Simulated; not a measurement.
# 1T-BiSCl bilayer from above and from the side

1T-BiSCl bilayer; a = 4.018 Å in the plane. This is the relaxed structure, by PBE with D3(BJ) dispersion.

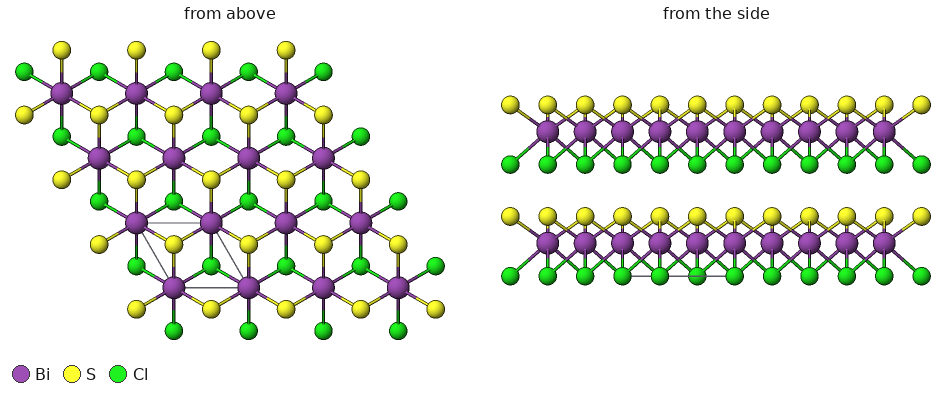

Two layers lie on one another. The gap between them, from the highest nuclei of one to the lowest of the next, measures 2.79 Å, and no bonds cross it. The closest atoms on its two sides are 3.63 Å apart. Around each Bi lie three S and three Cl, at the corners of a distorted octahedron, 2.73–2.92 Å away. Seen from above, the upper and lower neighbours of Bi show at different places, turned by about 60°, which tells the octahedron from a prism.

Cost of the run (cell relaxation, PBE-D3(BJ), BiSCl, 6 atoms, k-mesh 12×12×1, cutoff 420 eV): 60 s of wall time on 4 threads of Intel Xeon Platinum 8488C (Sapphire Rapids), shared host.
